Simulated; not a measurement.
## AlO$_{4}$: single-point calculation

The run: single-point calculation of AlO$_{4}$ (Pm-3m, 10 atoms in the cell). Method and program: DFT PBE, scalar-relativistic, plane waves, PAW, spin-polarised.

The structure was made by a generator, so it may or may not be a known phase. Figures and captions count atoms from 1; the log counts them from 0 in places.

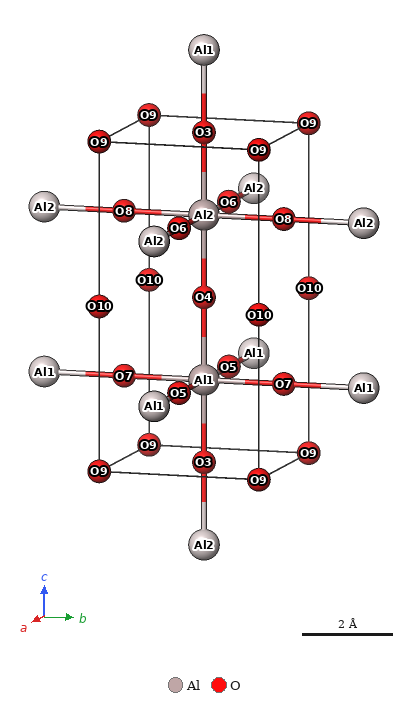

**Figure 1.** The structure as given in the input (ball-and-stick view of the cell of the calculation, seen slightly off an axis; neighbours outside the cell are drawn fainter; atoms are numbered from 1 in the order of the input).

**Input**
```yaml
crystal:
  lattice:
    - [0.0, 3.741415094, 0.0]
    - [0.0, 0.0, 3.741415094]
    - [7.482830188, 0.0, 0.0]
  atoms:
    - { symbol: Al, position: [0.5, 0.5, 0.25] }
    - { symbol: Al, position: [0.5, 0.5, 0.75] }
    - { symbol: O, position: [0.5, 0.5, 0.0], spin: 0.98 }
    - { symbol: O, position: [0.5, 0.5, 0.5], spin: 0.98 }
    - { symbol: O, position: [0.0, 0.5, 0.25], spin: 0.98 }
    - { symbol: O, position: [0.0, 0.5, 0.75], spin: 0.98 }
    - { symbol: O, position: [0.5, 0.0, 0.25], spin: 0.98 }
    - { symbol: O, position: [0.5, 0.0, 0.75], spin: 0.98 }
    - { symbol: O, position: [0.0, 0.0, 0.0], spin: 2.12 }
    - { symbol: O, position: [0.0, 0.0, 0.5], spin: 2.12 }
basis:
  ecutwfc: 420
kpoints:
  mp_grid: { grid: [6, 6, 4] }
hamiltonian:
  xc: pbe
scf:
  occupations: { method: gaussian, width: 0.2 }
  lower_state_search: "off"
output:
  forces: true
  stress: true
  eigenvalues: true
  populations: true
magnetization:
  spin_polarized: true
```

Launch command:
```bash
dft run input.yaml --threads 1 --pin off --max-ram 2560MiB --backend cpu --events-out ev --progress --plain --runs-dir out
```

**Log**
```
Engine: dft, x86_64-unknown-linux-gnu
Pseudopotentials: kind: paw
Pseudopotential: Al, paw, valence charge 3, recommended cutoff 420 eV (normal), Al.paw
Pseudopotential: O, paw, valence charge 6, recommended cutoff 420 eV (normal), O.paw
Functional definition: PBE
  parameter kappa = 0.804
  parameter beta = 0.06672455060314922
  exchange = pbe_x(kappa = kappa, mu = beta*pi^2/3)
  correlation = pbe_c(beta = beta)
Crystal: 10 atoms, lattice volume = 104.746 Å³
Basis set: ecut = 420 eV, 2041 PW (Γ), exchange–correlation on 54×54×108 points (8 copies of the dense FFT grid, shifted against one another)
Bands: 43, of which v1, the nominal top of the filled ones, is band 27 counted from 1 (26 counted from 0)
Symmetry: 32 space group operations
Space group: Pm-3m (ITA 221), of the structure as read, at distance tolerance 4.7e-5 Å
Magnetic group: BNS 221.92 (UNI 1594), of the structure as read, at distance tolerance 4.7e-5 Å
k-points: 30 of 144
Non-local potential: Al, projectors of the file, l = 0: 2, l = 1: 2, l = 2: 1
Non-local potential: O, projectors of the file, l = 0: 2, l = 1: 2, l = 2: 1
PAW form: soft (Blöchl's): semilocal exchange-correlation on the pseudo side does not see the compensation charge
PAW one-centre angular grid: Al, 110 points (default); XC on 64 Gauss nodes
PAW one-centre angular grid: O, 110 points (default); XC on 64 Gauss nodes
Starting moments: Σ|m| = 10.12 μB on 8 of 10 sites
Initial wavefunctions: pseudopotential atomic-orbital guess
Functional: x = pbe(κ = 0.804, μ = 0.2195149727645171), c = pbe(β = 0.06672455060314922)
SCF iter   1: F=—  HF=-5603.277050 eV  |F-HF|=—  |Δ(HF+E_count)|=         —  Δρ=1.37e-1 (↑1.08e-1 ↓1.37e-1)  dr2=7.40e1  dr2_m=2.46e0  M=4.951 μB ∫|m|=5.280 μB  β_m=0.30  ethr=3.10e-3  ⟨swp⟩=7.7  Hψ=11553  notcnv=0  defer=3
preconditioner: auto → Kerker (q_TF=auto, 2.443 Å⁻¹)  [metal: Δε(μ)=0.011 eV  Ē_g=17.008 eV  σ=0.200 eV  W_gap=0.03  n_scr=28 (ndim 8)  ℏωp=26.7 eV  f_vac=0.000  D(μ)=11.95/eV (n_scr^D=174)]
spin=Collinear: Kerker preconditioning applied to the charge; magnetization (m = ρ↑ − ρ↓) channel mixes plain (no charge-response kernel on spin).
SCF iter   2: F=—  HF=-5599.358833 eV  |F-HF|=—  |Δ(HF+E_count)|=    3.92e0  Δρ=1.20e-1 (↑4.44e-2 ↓1.20e-1)  dr2=2.15e1  dr2_m=2.26e0  M=8.824 μB ∫|m|=8.859 μB  β_m=0.30  ethr=3.10e-3  ⟨swp⟩=2.8  Hψ=5319  notcnv=0  defer=438
SCF iter   3: F=—  HF=-5597.934821 eV  |F-HF|=—  |Δ(HF+E_count)|=    1.42e0  Δρ=4.26e-2 (↑3.68e-2 ↓4.26e-2)  dr2=9.03e-1  dr2_m=1.13e0  M=9.983 μB ∫|m|=10.058 μB  β_m=1.00  ethr=3.10e-3  ⟨swp⟩=2.0  Hψ=4781  notcnv=0  defer=424
SCF iter   4: F=—  HF=-5597.894238 eV  |F-HF|=—  |Δ(HF+E_count)|=   4.06e-2  Δρ=1.18e-2 (↑5.50e-3 ↓1.18e-2)  dr2=3.98e-1  dr2_m=1.93e-2  M=10.000 μB ∫|m|=10.132 μB  β_m=1.00  ethr=1.67e-3  ⟨swp⟩=2.1  Hψ=4820  notcnv=0  defer=421
SCF iter   5: F=—  HF=-5597.997066 eV  |F-HF|=—  |Δ(HF+E_count)|=   1.03e-1  Δρ=7.01e-3 (↑5.84e-3 ↓7.01e-3)  dr2=2.13e-2  dr2_m=3.15e-2  M=10.000 μB ∫|m|=10.131 μB  β_m=0.30  ethr=7.37e-4  ⟨swp⟩=1.0  Hψ=2162  notcnv=0  defer=421
SCF iter   6: F=—  HF=-5598.108861 eV  |F-HF|=—  |Δ(HF+E_count)|=   1.12e-1  Δρ=9.88e-3 (↑4.02e-3 ↓9.88e-3)  dr2=6.00e-2  dr2_m=4.25e-2  M=10.000 μB ∫|m|=10.131 μB  β_m=0.30  ethr=3.94e-5  ⟨swp⟩=2.2  Hψ=3793  notcnv=0  defer=417
SCF iter   7: F=—  HF=-5598.158168 eV  |F-HF|=—  |Δ(HF+E_count)|=   4.93e-2  Δρ=3.55e-3 (↑3.55e-3 ↓1.00e-3)  dr2=1.28e-2  dr2_m=4.00e-3  M=10.000 μB ∫|m|=10.141 μB  β_m=0.30  ethr=3.94e-5  ⟨swp⟩=2.1  Hψ=3333  notcnv=0  defer=417
SCF iter   8: F=—  HF=-5598.184390 eV  |F-HF|=—  |Δ(HF+E_count)|=   2.62e-2  Δρ=3.14e-3 (↑3.14e-3 ↓1.94e-3)  dr2=2.82e-2  dr2_m=1.20e-3  M=10.000 μB ∫|m|=10.144 μB  β_m=0.30  ethr=2.37e-5  ⟨swp⟩=1.6  Hψ=2532  notcnv=0  defer=417
Mixer restart at iter 8: flushing history
spin-set hold released at iteration 8 (site moments contracting): the magnetisation degrees of freedom join the quasi-Newton model from the next iteration; the mixer history was flushed
SCF iter   9: F=—  HF=-5598.194681 eV  |F-HF|=—  |Δ(HF+E_count)|=   1.03e-2  Δρ=4.24e-3 (↑1.86e-3 ↓4.24e-3)  dr2=7.79e-3  dr2_m=8.82e-3  M=10.000 μB ∫|m|=10.141 μB  β_m=0.33  ethr=2.37e-5  ⟨swp⟩=2.2  Hψ=2740  notcnv=0  defer=417
SCF iter  10: F=—  HF=-5598.201275 eV  |F-HF|=—  |Δ(HF+E_count)|=   6.59e-3  Δρ=1.71e-3 (↑1.58e-3 ↓1.71e-3)  dr2=1.94e-4  dr2_m=2.55e-3  M=10.000 μB ∫|m|=10.145 μB  β_m=0.17  ethr=1.44e-5  ⟨swp⟩=1.4  Hψ=2861  notcnv=0  defer=417
SCF iter  11: F=—  HF=-5598.205071 eV  |F-HF|=—  |Δ(HF+E_count)|=   3.80e-3  Δρ=1.17e-3 (↑1.17e-3 ↓1.04e-3)  dr2=1.07e-4  dr2_m=1.13e-3  M=10.000 μB ∫|m|=10.147 μB  β_m=0.62  ethr=3.60e-7  ⟨swp⟩=2.1  Hψ=3647  notcnv=0  defer=417
SCF iter  12: F=—  HF=-5598.208349 eV  |F-HF|=—  |Δ(HF+E_count)|=   3.28e-3  Δρ=1.45e-4 (↑5.23e-5 ↓1.45e-4)  dr2=2.08e-5  dr2_m=4.92e-6  M=10.000 μB ∫|m|=10.152 μB  β_m=0.73  ethr=1.99e-7  ⟨swp⟩=2.3  Hψ=3956  notcnv=0  defer=417
SCF iter  13: F=—  HF=-5598.210740 eV  |F-HF|=—  |Δ(HF+E_count)|=   2.39e-3  Δρ=1.55e-4 (↑4.08e-5 ↓1.55e-4)  dr2=3.59e-5  dr2_m=4.38e-6  M=10.000 μB ∫|m|=10.152 μB  β_m=0.73  ethr=3.85e-8  ⟨swp⟩=2.0  Hψ=3912  notcnv=0  defer=417
SCF iter  14: F=—  HF=-5598.210738 eV  |F-HF|=—  |Δ(HF+E_count)|=   2.53e-6  Δρ=5.01e-5 (↑1.92e-5 ↓5.01e-5)  dr2=2.34e-6  dr2_m=6.76e-7  M=10.000 μB ∫|m|=10.152 μB  β_m=0.86  ethr=3.85e-8  ⟨swp⟩=2.2  Hψ=3005  notcnv=0  defer=417
SCF iter  15: F=—  HF=-5598.210739 eV  |F-HF|=—  |Δ(HF+E_count)|=   8.07e-7  Δρ=1.80e-5 (↑3.78e-6 ↓1.80e-5)  dr2=3.96e-7  dr2_m=7.64e-8  M=10.000 μB ∫|m|=10.152 μB  β_m=0.91  ethr=4.33e-9  ⟨swp⟩=2.2  Hψ=3276  notcnv=0  defer=417
SCF iter  16: F=-5598.210739 eV  HF=-5598.210739 eV  |F-HF|=3.50e-9  |Δ(HF+E_count)|=   3.25e-8  Δρ=1.69e-6 (↑1.03e-6 ↓1.69e-6)  dr2=4.73e-9  dr2_m=5.58e-10  M=10.000 μB ∫|m|=10.152 μB  ethr=1.85e-10  ⟨swp⟩=13.4  Hψ=12450  notcnv=0
SCF 1 converged in 16 iterations: F = -5598.210739 eV  dr2 = 4.73e-9
  greatest PAW one-centre occupation: 0.899 electrons in one spin orbital (limit 2), on the O atom at site 9 (counted from 0), in its partial waves of l = 0
```

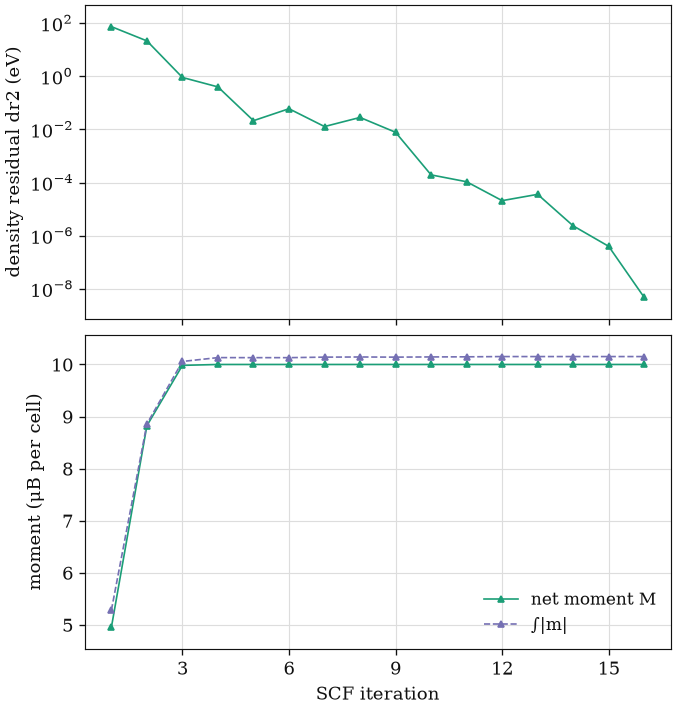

**Figure 2.** Convergence of the self-consistent field: density residual dr2 and magnetic moment against the SCF iteration. The residual falls unevenly and jumps up by a factor of two or more 2 times on the way down. The net moment goes from 5.0 to 10.0 μB per cell.

```
SCF converged after 16 iterations
Magnetization: 10.0000 μB (32.0000 up, 22.0000 down)
Absolute magnetization: 10.1524 μB (∫|ρ↑−ρ↓|, with the PAW one-centre terms)
Spin contamination: 0.0370 ħ² per cell (⟨S²⟩ above its minimum at these occupations)
Per-site moments (μB) at R_I (Å): [(-0.013192686800303177, 0.7716668631375), (-0.01319268680030336, 0.7716668631375), (0.8903312740546631, 0.7716668631375), (0.8903312740546631, 0.7716668631375), (0.8893738015956739, 0.7716668631375), (0.8893738015956738, 0.7716668631375), (0.8893738015956736, 0.7716668631375), (0.8893738015956737, 0.7716668631375), (1.9290568837754245, 1.0913017434829555), (1.9290568837754245, 1.0913017434829555)]
Free energy (F): -5598.210739 eV
Harris-Foulkes:  -5598.210739 eV  (|F-HF|=3.50e-9)
Internal energy: -5598.125794 eV  (E = F + TS)
E sigma→0 (E₀):  -5598.168266 eV
Entropy (-TS):   -0.084945 eV (-8.494 meV/atom)
Fermi energy:    3.407108 eV
--- Per-component energies (eV) ---
  E_band       = -190.665481
  E_kinetic    = 1416.215071
  E_local      = -2631.737614  (includes V_loc(G=0)·N_el)
  E_nonlocal   = 412.175811
  E_hartree    = 847.337851
  E_xc         = -656.630921
  E_vxc        = -793.180626  (∫ρ·V_xc dr)
  E_paw        = -2195.238464  (= ΣΔE_a)
  E_vpaw       = -288.831374  (= ΣTr[D̂ρ^β])
  E_aug_tail   = 0.018719  (compensation charges beyond the density's cutoff)
  E_ewald      = -2790.266247
  E_smearing   = -0.084945  (= −TS)
  E_closure    = 0.000000  (closes the sum)
  Σ components = -5598.210739   (vs F -5598.210739, Δ=0.00e0)
--- Forces (eV/Å), atoms counted from 1 ---
  atom   1  Al     0.00000000     0.00000000     0.00000000
  atom   2  Al     0.00000000     0.00000000     0.00000000
  atom   3  O      0.00000000     0.00000000     0.00000000
  atom   4  O      0.00000000     0.00000000     0.00000000
  atom   5  O      0.00000000     0.00000000     0.00000000
  atom   6  O      0.00000000     0.00000000     0.00000000
  atom   7  O      0.00000000     0.00000000     0.00000000
  atom   8  O      0.00000000     0.00000000     0.00000000
  atom   9  O      0.00000000     0.00000000    -0.00000000
  atom  10  O      0.00000000     0.00000000    -0.00000000
  max |Σ_I F_I| component: 6.51e-30 eV/Å
--- Stress (GPa, compression-positive) ---
        0.038562      -0.000000       0.000000
       -0.000000       0.023460       0.000000
        0.000000       0.000000       0.023460
  P = ⅓ Tr σ = 0.0285 GPa (0.285 kbar)
--- Band table (eV; the first three rows and the last of 60) ---
  k-point 0 ↑: bands = ["-16.2200", "-15.1729", "-15.1420", "-14.1698", "-13.9205", "-13.6950", "-13.6927", "-13.6659", "-2.1016", "-2.1013", "-2.1013", "-1.2518", "-1.2518", "-0.9491", "-0.3174", "-0.3174", "0.3377", "0.4928", "0.5018", "0.5018", "0.5162", "1.2455", "1.5349", "1.5349", "1.5419", "1.7283", "1.7283", "1.8246", "1.8246", "2.4931", "2.4931", "2.4942", "11.1593", "13.7601", "15.1841", "16.1037", "17.2245", "17.2292", "17.5205", "17.5215", "17.5215", "17.9236", "18.4883"]
  k-point 1 ↑: bands = ["-16.1439", "-15.5805", "-14.7185", "-14.2009", "-13.9153", "-13.7630", "-13.6888", "-13.6698", "-2.0201", "-2.0201", "-1.9782", "-1.4637", "-1.4637", "-1.1977", "-0.0844", "-0.0844", "0.2230", "0.4348", "0.4572", "0.4572", "1.0097", "1.2872", "1.4922", "1.4922", "1.4979", "1.5617", "1.5617", "2.0328", "2.0328", "2.2698", "2.4318", "2.4318", "11.4652", "13.2246", "15.4076", "16.2626", "17.3146", "17.4587", "17.6303", "17.6412", "17.7378", "17.7378", "18.3010"]
  k-point 2 ↑: bands = ["-15.9229", "-15.9229", "-14.3641", "-14.3641", "-13.8750", "-13.8750", "-13.6793", "-13.6793", "-1.7896", "-1.7896", "-1.7896", "-1.7896", "-1.6408", "-1.6408", "0.2648", "0.2648", "0.2648", "0.2648", "0.3034", "0.3034", "1.3912", "1.3912", "1.4609", "1.4609", "1.4609", "1.4609", "1.7025", "1.7025", "2.2644", "2.2644", "2.2644", "2.2644", "12.2577", "12.2577", "15.9517", "15.9517", "17.4528", "17.4528", "17.9298", "17.9298", "18.0560", "18.0560", "18.3119"]
  k-point 29 ↓: bands = ["-12.7691", "-12.7691", "-12.6901", "-12.6901", "-12.6901", "-12.6901", "-11.3095", "-11.3095", "-3.0809", "-3.0809", "0.3962", "0.3962", "0.5157", "0.5157", "0.5157", "0.5157", "1.1147", "1.1147", "1.8756", "1.8756", "4.0505", "4.0505", "4.0505", "4.0505", "4.3276", "4.3276", "4.7828", "4.7828", "4.8624", "4.8624", "4.8624", "4.8624", "16.0352", "16.0352", "16.1533", "16.1533", "16.1533", "16.1533", "19.1087", "19.1087", "19.3550", "19.3550", "21.0241"]
--- Löwdin populations: 10 sites ---
  site symbol       q [e]    m [muB]
     0     Al      1.7714    -0.0998
     1     Al      1.7714    -0.0998
     2      O      6.3849     1.0502
     3      O      6.3849     1.0502
     4      O      6.3857     1.0491
     5      O      6.3857     1.0491
     6      O      6.3857     1.0491
     7      O      6.3857     1.0491
     8      O      5.9552     1.9739
     9      O      5.9552     1.9739
  spilling = 0.004337 (of n_electrons = 54.000000)
```

**File populations.tsv**
```
# site	symbol	l	j	q_up	q_dn
# orbitals = lowdin
# n_electrons = 54.000000
# spilling = 0.004337
0	Al	0_3S	-	0.241008	0.265194
0	Al	1_3P	-	0.594777	0.670419
1	Al	0_3S	-	0.241008	0.265194
1	Al	1_3P	-	0.594777	0.670419
2	O	0_2S	-	0.874710	0.861633
2	O	1_2P	-	2.842821	1.805725
3	O	0_2S	-	0.874710	0.861633
3	O	1_2P	-	2.842821	1.805725
4	O	0_2S	-	0.874670	0.861629
4	O	1_2P	-	2.842715	1.806684
5	O	0_2S	-	0.874670	0.861629
5	O	1_2P	-	2.842715	1.806684
6	O	0_2S	-	0.874670	0.861629
6	O	1_2P	-	2.842715	1.806684
7	O	0_2S	-	0.874670	0.861629
7	O	1_2P	-	2.842715	1.806684
8	O	0_2S	-	0.980057	0.975027
8	O	1_2P	-	2.984505	1.015629
9	O	0_2S	-	0.980057	0.975027
9	O	1_2P	-	2.984505	1.015629
```

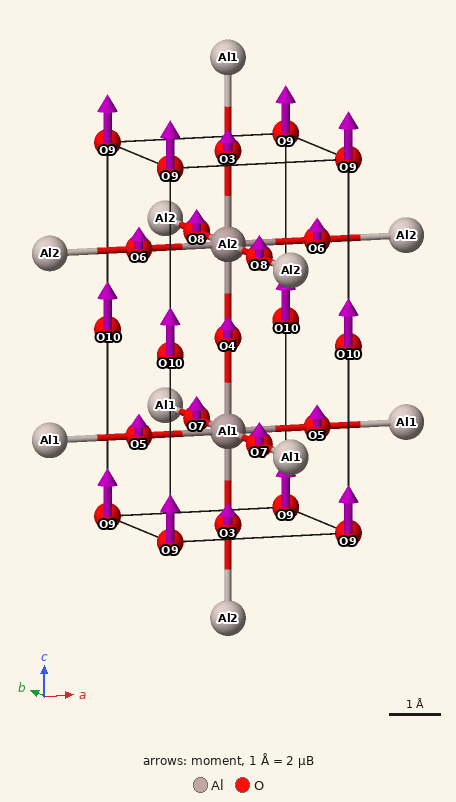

**Figure 3.** Magnetic moments of the sites as pink arrows (ball-and-stick view of the cell of the calculation, seen slightly off an axis; neighbours outside the cell are drawn fainter; atoms are numbered from 1 in the order of the input); small moments hardly show. The run is collinear, so the axis drawn is arbitrary. Site moments: O9, O10 (1.93 μB); O3, O4, O5, O6, O7, O8 (0.89 μB). They are counted near the atoms and needn't add up to the moment of the cell.

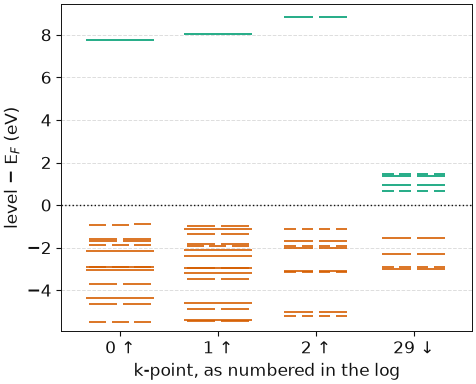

**Figure 4.** Kohn–Sham levels near the Fermi level (dotted) at the few k-points that the log prints; levels within 0.02 eV of each other stand side by side. The system is metallic on the full mesh.

**Summary**

```tsv
quantity	value
outcome	converged
space group (tolerance 0.01 Å)	Pm-3m (221)
electrons treated	54
free energy	−5598.2107 eV
Fermi energy	3.407 eV
gap on the k-point mesh	none (metallic)
net moment of the cell	10.00 μB
integrated absolute moment	10.15 μB
pressure	0.03 GPa
largest force (length of the vector)	under 0.001 eV/Å
hardware	1 thread of Intel Xeon @ 2.70GHz, 189 GiB of memory available, shared host
wall time	20 s
peak memory	0.49 GiB
```
